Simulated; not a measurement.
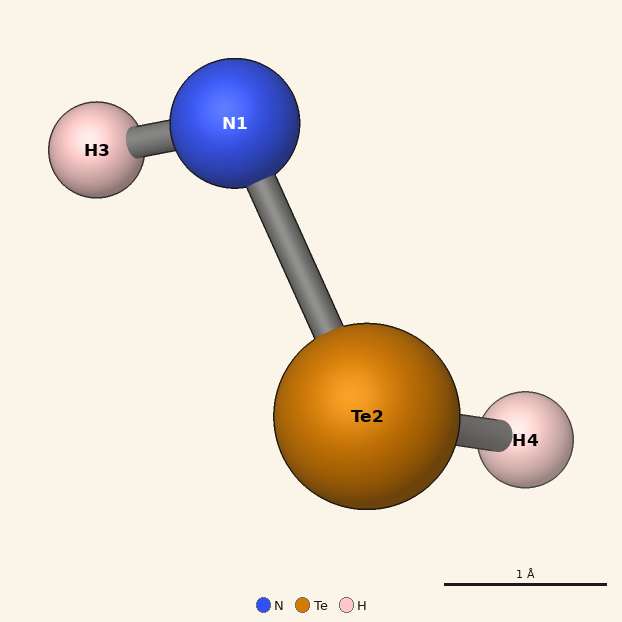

Orthographic view. Distant atoms are faded towards the background colour. The species has charge −1 and is a spin singlet. The computed structure is the end point of a PBE0-D4/def2-TZVPD optimisation. No frequency run is at hand to confirm it as a minimum.

Give the geometry as a Z-matrix, atoms in numerical order, with these reference atoms: 2 to 1; 3 to 1, 2; 4 to 2, 1, 3.

```
N  
Te   1   1.987
H    1   1.024   2   102.7
H    2   1.723   1   105.7   3    87.9
```

Cost: the PBE0-D4/def2-TZVPD relaxation behind this (4 atoms in its input) took 12 s of wall time on 2 threads of Arm Neoverse V1. The host was shared with other jobs. The program was a development build.
